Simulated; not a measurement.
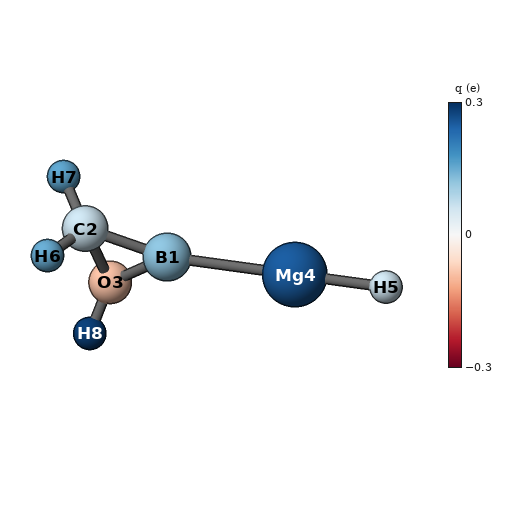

Atoms are coloured by their Mulliken charges. Charge +1, singlet. The geometry was computed by an optimisation with PBE-D4/def2-SVP. No frequency run is at hand to confirm it as a minimum. Method: RKS PBE-D4/def2-SVP.

List the Mulliken charges.

| atom | value (e) |
| --- | --- |
| B1 | 0.12 |
| C2 | 0.06 |
| O3 | −0.09 |
| Mg4 | 0.25 |
| H5 | 0.06 |
| H6 | 0.15 |
| H7 | 0.16 |
| H8 | 0.28 |

Mulliken values depend strongly on the basis set and can even reverse the polarity of a bond.

Timing: the run behind this (8 atoms in its input) needed 13 s (wall time) on 2 threads of Intel Xeon 6975P-C. The host was shared with other jobs. The program was a development build.
